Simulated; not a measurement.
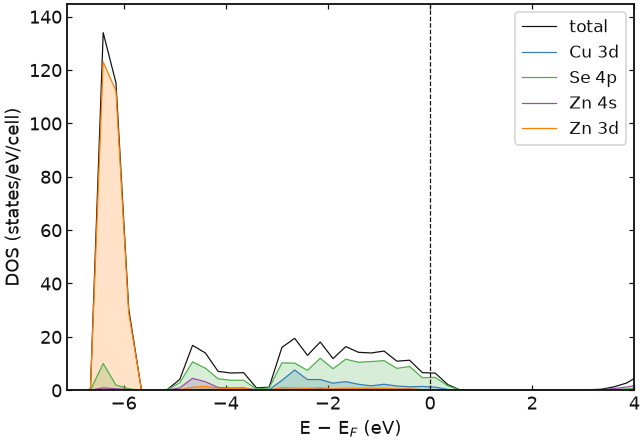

Density of states. Energies are counted from the Fermi level. The partial curves are projected on Löwdin-orthogonalised atomic shells.

Calculation on Zn7CuSe8 (defect cell), 16 atoms in the cell, cell charge +1 e.

Computed with an electronic-structure code: DFT with r2SCAN, PAW plane waves, spin-polarised, 4×4×4 k mesh, 500 eV cutoff, Fermi-Dirac smearing of 0.1 eV.

Question: Metal or insulator, and how many states lie at the Fermi level?

Answer: It is a metal. The density of states at the Fermi level isn't well fixed here: it changes fast, and within 0.3 eV it runs from 2.9 to 9.4 per eV and cell.

Question: What carries the states at the Fermi level?

Answer: By projected weight, the states within 0.3 eV of the Fermi level are Se 4p (75 %) and Cu 3d (20 %).

Question: Where is the tallest peak in the window, and which states make it?

Answer: The tallest peak in the window is at −6.4 eV; by projected weight it is Zn 3d almost alone.

Question: Where is the centre of the Cu 3d band?

Answer: Over the range shown, the centre of the Cu 3d weight lies 2.0 eV below the Fermi level, and the shell is essentially full.

The atoms aren't at rest in this cell (largest force 0.4 eV/Å), so the relaxed material can differ. Some starting moments didn't survive the run. The cell carries a charge of +1 e on a uniform background.

Cost: the run behind this (16 atoms in its input) needed 4.7 min of wall time on 2 threads (processor not recorded). The program was a development build.
